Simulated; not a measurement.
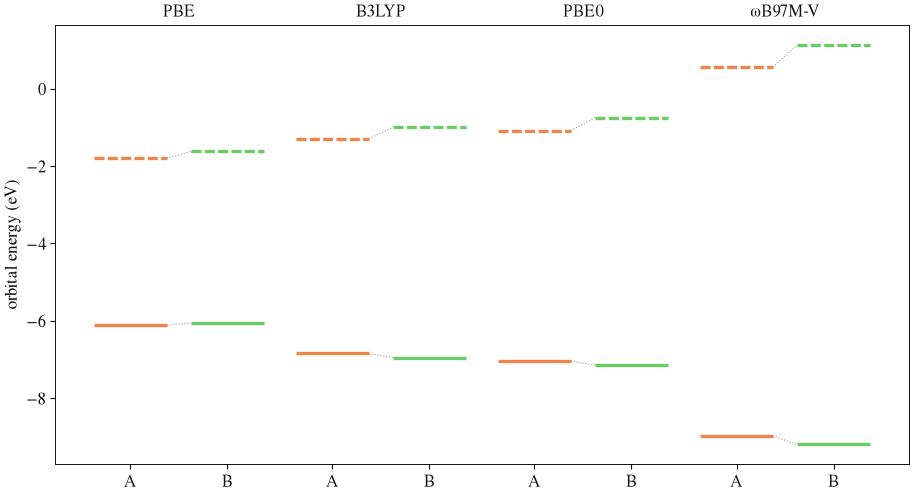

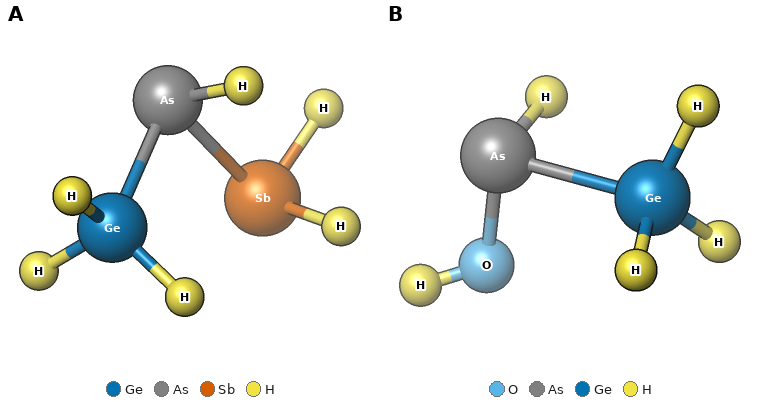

One change: A, GeSbAsH₆ (SMILES [GeH3][AsH][SbH2]), becomes B, GeAsH₅O (SMILES O[AsH][GeH3]). SbH₂ on As is replaced by OH. HOMO (solid) and LUMO (dashed) computed in def2-TZVPP at PBE0-D4/def2-TZVP geometries, both minima by their frequencies, gas phase. Empty levels above zero depend strongly on the basis.

What does the change do to HOMO and LUMO?

Answer. PBE: the HOMO rises by 0.05 eV, the LUMO rises by 0.18 eV, and the separation goes from 4.31 to 4.43 eV. B3LYP: the HOMO falls by 0.10 eV, the LUMO rises by 0.30 eV, and the separation goes from 5.55 to 5.95 eV. PBE0: the HOMO falls by 0.10 eV, the LUMO rises by 0.34 eV, and the separation goes from 5.96 to 6.39 eV. ωB97M-V: the HOMO falls by 0.22 eV, the LUMO rises by 0.56 eV, and the separation goes from 9.54 to 10.32 eV.

Do the functionals agree on the effect?

Answer. Not on every direction; the HOMO shift lies between −0.22 and 0.05 eV and the LUMO shift between 0.18 and 0.56 eV, while the separations themselves differ by up to 5.9 eV between functionals.

Note: core potentials past krypton; spin-orbit coupling is left out, and with Sb it can shift these values.
